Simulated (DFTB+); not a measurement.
Geometry relaxation, with input and output: C3H7AsO

The run: geometry relaxation of C3H7AsO. Method and program: GFN2-xTB, R-SCC, dispersion built in (DFTB+ 25.1).

The geometry comes from this level: GFN2-xTB.

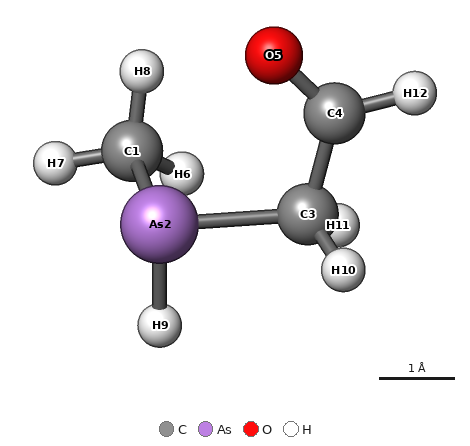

*The starting structure (ball-and-stick view, seen at a tilt; atoms are numbered from 1 in the order of the input).*

Bond lengths as drawn: As–C 1.97 to 1.99 Å, As–H 1.51 Å, C–C 1.49 Å, C–H 1.09 to 1.11 Å and C–O 1.20 Å.

## The input (dftb_in.hsd)
```
# GFN2-XTB geometry optimisation
Geometry = xyzFormat {
  <<< "mol.xyz"
}
Driver = GeometryOptimisation {
  Optimiser = Rational {}
  MaxSteps = 100
  Convergence {
    GradElem = 0.001
  }
  AppendGeometries = Yes
}
Hamiltonian = xTB {
  Method = "GFN2-xTB"
}
Analysis {
  PrintForces = Yes
}
Options {
  WriteResultsTag = Yes
}
ParserOptions {
  ParserVersion = 14
}
```

## File mol.xyz
```
12

C     -1.505180    -0.523720     0.803020
As    -0.002440     0.687260     1.199440
C      1.175200     0.090150    -0.293850
C      0.694540     0.775870    -1.520260
O     -0.193400     1.584850    -1.511280
H     -1.160040    -1.530740     0.572390
H     -2.183250    -0.570870     1.654400
H     -2.058960    -0.132820    -0.049180
H      0.648950    -0.268300     2.177390
H      2.216340     0.377080    -0.118510
H      1.165820    -0.993300    -0.444730
H      1.202410     0.504530    -2.468820
```

Machine: 1 thread of Intel Xeon (Granite Rapids), 32 GiB of memory available, shared host.

Launch command:
```bash
dftb+ > dftb.out
```

## Log
```
|  DFTB+ development version (commit: a23bfb2)

Reading input file 'dftb_in.hsd'
Parser version: 14

--------------------------------------------------------------------------------

Processed input in HSD format written to 'dftb_pin.hsd'

Starting initialization...
--------------------------------------------------------------------------------
OpenMP threads:              1
Chosen random seed:          186046819
Current stacksize:           unlimited
Mode:                        Geometry optimisation relaxation
Self consistent charges:     Yes
SCC-tolerance:                 0.100000E-04
Max. scc iterations:                    100
Shell resolved Hubbard:      Yes
Spin polarisation:           No
Nr. of up electrons:            15.000000
Nr. of down electrons:          15.000000
Periodic boundaries:         No
Electronic solver:           Relatively robust
Mixer:                       Broyden mixer
Mixing parameter:                  0.200000
Nr. of chrg. vec. in memory:            100
Max. SCC-cycles:                        100
Max. nr. of geometry steps:             100
tblite library version:      0.3.0
-> parametrization:          GFN2-xTB
-> repulsion:                Yes
-> dispersion:               Yes
-> halogen bonding:          No
-> electrostatics:           Yes
   -> isotropic:             Yes
   -> anisotropic:           Yes
   -> third-order:           Yes
Electronic temperature:              0.950045E-03 H      0.258520E-01 eV
Initial charges:             Set automatically (system chrg:   0.000E+00)
Included shells:             C:  s, p
                            As:  s, p, d
                             O:  s, p
                             H:  s
Extra options:
                             Mulliken analysis
                             Force calculation
Force type                   original

--------------------------------------------------------------------------------

***  Geometry step: 0

 iSCC Total electronic   Diff electronic      SCC error
    1   -0.16425857E+02    0.00000000E+00    0.10896812E+01
    2   -0.16531582E+02   -0.16425857E+02    0.83764177E+00
    3   -0.16548814E+02   -0.10572570E+00    0.50654073E+00
    4   -0.16547746E+02   -0.17232044E-01    0.20471697E+00
    5   -0.16548603E+02    0.10688492E-02    0.10012396E+00
    6   -0.16550404E+02   -0.85752448E-03    0.52935877E-01
    7   -0.16549926E+02   -0.18011540E-02    0.43794813E-01
    8   -0.16550789E+02    0.47818251E-03    0.22536390E-01
    9   -0.16550821E+02   -0.86336483E-03    0.38810802E-02
   10   -0.16550805E+02   -0.31761646E-04    0.20518809E-02
   11   -0.16550805E+02    0.15953695E-04    0.10748117E-02
   12   -0.16550808E+02    0.14036168E-08    0.45632170E-03
   13   -0.16550807E+02   -0.29288500E-05    0.55759842E-03
   14   -0.16550807E+02    0.87284374E-06    0.26848864E-03
   15   -0.16550807E+02    0.24727860E-06    0.18934042E-04
   16   -0.16550807E+02   -0.15658272E-06    0.65661912E-05

Total Energy:                      -16.3877696599 H         -445.9339 eV
Extrapolated to 0K:                -16.3877696599 H         -445.9339 eV
Total Mermin free energy:          -16.3877696599 H         -445.9339 eV
Force related energy:              -16.3877696599 H         -445.9339 eV

total energy  -1.6387770E+01 H       energy change -1.6387770E+01 H
gradient norm  4.4918932E-04 H/a0    max. gradient  2.0950600E-04 H/a0
step length    0.0000000E+00 a0      max. step      0.0000000E+00 a0

Geometry converged

--------------------------------------------------------------------------------
--------------------------------------------------------------------------------
--------------------------------------------------------------------------------
Missing                                +       0.01 (100.0%)       0.01 (100.0%)
Total                                  =       0.01 (100.0%)       0.01 (100.0%)
--------------------------------------------------------------------------------
```

## File detailed.out
```
Fermi distribution function

Geometry optimization step: 0

********************************************************************************
 iSCC Total electronic   Diff electronic      SCC error
   16   -0.16550807E+02   -0.15658272E-06    0.65661912E-05
********************************************************************************

 Total charge:    -0.00000000

 Atomic gross charges (e)
 Atom           Charge
    1      -0.13276710
    2       0.10185784
    3      -0.12381863
    4       0.21636645
    5      -0.30421283
    6       0.04395173
    7       0.04865935
    8       0.05208342
    9      -0.04129924
   10       0.06390454
   11       0.05978218
   12       0.01549230

Nr. of electrons (up):     30.00000000
Atom populations (up)
 Atom       Population
    1       4.13276710
    2       4.89814216
    3       4.12381863
    4       3.78363355
    5       6.30421283
    6       0.95604827
    7       0.95134065
    8       0.94791658
    9       1.04129924
   10       0.93609546
   11       0.94021782
   12       0.98450770

l-shell populations (up)
 Atom Sh.   l       Population
    1   1   0       1.06147837
    1   2   1       3.07128873
    2   1   0       1.81280026
    2   2   1       2.85273502
    2   3   2       0.23260689
    3   1   0       1.08074316
    3   2   1       3.04307547
    4   1   0       1.08174928
    4   2   1       2.70188428
    5   1   0       1.72965501
    5   2   1       4.57455782
    6   1   0       0.95604827
    7   1   0       0.95134065
    8   1   0       0.94791658
    9   1   0       1.04129924
   10   1   0       0.93609546
   11   1   0       0.94021782
   12   1   0       0.98450770

Orbital populations (up)
 Atom Sh.   l   m       Population  Label
    1   1   0   0       1.06147837  s
    1   2   1  -1       1.00578341  p_y
    1   2   1   0       1.01861115  p_z
    1   2   1   1       1.04689417  p_x
    2   1   0   0       1.81280026  s
    2   2   1  -1       1.20106848  p_y
    2   2   1   0       0.81841282  p_z
    2   2   1   1       0.83325371  p_x
    2   3   2  -2       0.02461849  d_xy
    2   3   2  -1       0.06219103  d_yz
    2   3   2   0       0.06050290  d_z2
    2   3   2   1       0.05266628  d_xz
    2   3   2   2       0.03262818  d_x2-y2
    3   1   0   0       1.08074316  s
    3   2   1  -1       0.99155385  p_y
    3   2   1   0       1.02447796  p_z
    3   2   1   1       1.02704366  p_x
    4   1   0   0       1.08174928  s
    4   2   1  -1       0.83691334  p_y
    4   2   1   0       1.01929225  p_z
    4   2   1   1       0.84567868  p_x
    5   1   0   0       1.72965501  s
    5   2   1  -1       1.35198377  p_y
    5   2   1   0       1.87066651  p_z
    5   2   1   1       1.35190755  p_x
    6   1   0   0       0.95604827  s
    7   1   0   0       0.95134065  s
    8   1   0   0       0.94791658  s
    9   1   0   0       1.04129924  s
   10   1   0   0       0.93609546  s
   11   1   0   0       0.94021782  s
   12   1   0   0       0.98450770  s

Fermi level:                        -0.3309374639 H           -9.0053 eV
Band energy:                       -15.7780165735 H         -429.3417 eV
TS:                                  0.0000000000 H            0.0000 eV
Band free energy (E-TS):           -15.7780165735 H         -429.3417 eV
Extrapolated E(0K):                -15.7780165735 H         -429.3417 eV
Input / Output electrons (q):     30.0000000000     30.0000000000

Energy H0:                         -16.5816915855 H         -451.2108 eV
Energy SCC:                          0.0308841992 H            0.8404 eV
Total Electronic energy:           -16.5508073863 H         -450.3704 eV
Repulsive energy:                    0.1703816310 H            4.6363 eV
Total energy:                      -16.3877696599 H         -445.9339 eV
Extrapolated to 0:                 -16.3877696599 H         -445.9339 eV
Total Mermin free energy:          -16.3877696599 H         -445.9339 eV
Force related energy:              -16.3877696599 H         -445.9339 eV

Non-constrained calculation

SCC converged

Full geometry written in geo_end.{xyz|gen}

Total Forces
    1      0.000002017261      0.000054454053     -0.000069147621
    2      0.000034989033     -0.000030546367      0.000080275289
    3     -0.000047242820     -0.000034928672      0.000018516794
    4      0.000152722798      0.000209506000     -0.000182389593
    5      0.000003387250     -0.000199791356      0.000034519253
    6      0.000027271023     -0.000070090531     -0.000044623273
    7     -0.000006190804      0.000022306877      0.000066844915
    8     -0.000061129934      0.000038619469     -0.000035337529
    9      0.000007282583      0.000008328243      0.000030613409
   10     -0.000019405129      0.000005128911      0.000006072647
   11      0.000019349346      0.000014316003      0.000022284770
   12     -0.000113050607     -0.000017302631      0.000072370938

Maximal derivative component:        0.209506E-03 au

Dipole moment:    0.62588782   -1.23183622   -0.24063045 au
Dipole moment:    1.59084830   -3.13101563   -0.61162164 Debye

Geometry converged
```

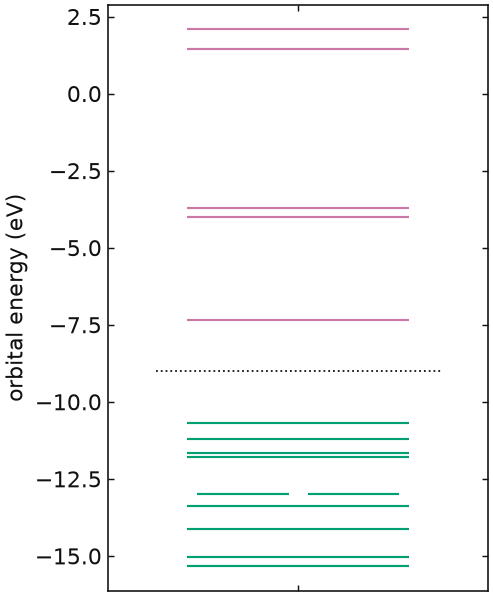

*Orbital energies near the frontier; the dotted line parts filled from empty levels, and levels within 0.02 eV of each other stand side by side.*

Highest filled −10.68 eV, lowest empty −7.34 eV, 3.34 eV apart.

## Results in brief

| quantity | value |
| --- | --- |
| outcome | converged |
| Mermin free energy | −16.387770 hartree |
| basis functions | 32 |
| largest force | 0.016 eV/Å |
| HOMO | −10.68 eV |
| LUMO | −7.34 eV |
| dipole moment | 3.56 D |
| peak memory | 0.071 GiB |

## Remarks

Settings chosen away from the usual ones: optimiser.

Time and hardware: the DFTB+ run behind this (12 atoms in its input) needed 0.04 s (wall time) on one thread of Intel Xeon 6975P-C (Granite Rapids). The machine was shared with other jobs.
